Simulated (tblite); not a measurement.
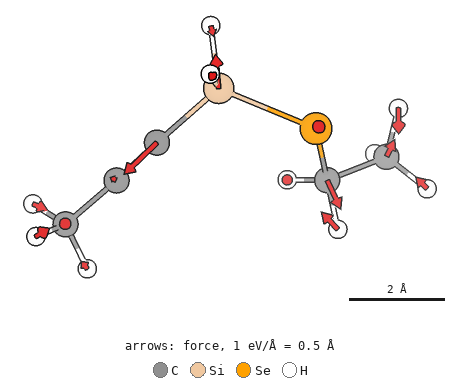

Starting geometry of C5H10SeSi with the computed forces as red arrows. Style: ball-and-stick. Shown from a free direction.

All numbers below come from tblite, GFN2-xTB geometry optimisation, gas phase. 

### What follows when this structure is relaxed?

It isn't relaxed: the largest force vector, on a C atom, is 2.11 eV/Å. The final displacements have little in common with the starting forces (cosine between the two patterns 0.12). The largest move after the best rigid fit is that of an H atom, 2.53 Å. Largest moves by element: H 2.53 Å, C 1.33 Å, Se 0.73 Å, Si 0.50 Å. Near-neighbour distances that change, for instance: Se–Si 2.246 → 2.300 Å, C–Se 1.929 → 1.977 Å, C–Si 1.801 → 1.842 Å, C–H 1.127 → 1.091 Å. Bond angles that change, for instance: Si–Se–C 114.7° → 99.0°, H–Si–H 103.7° → 113.2°, Se–C–H 114.8° → 106.6°. Among other motions, groups turn about C–Se by about 65°, C–C by about 50°. Over 203 geometry steps the energy falls by 0.666 eV.

Time and hardware: the GFN2-xTB geometry optimisation behind this (17 atoms in its input) needed 2.7 s (wall time) on one thread of Arm Neoverse N1, with a peak memory of 0.18 GiB. The host was shared with other jobs, which can slow a run.
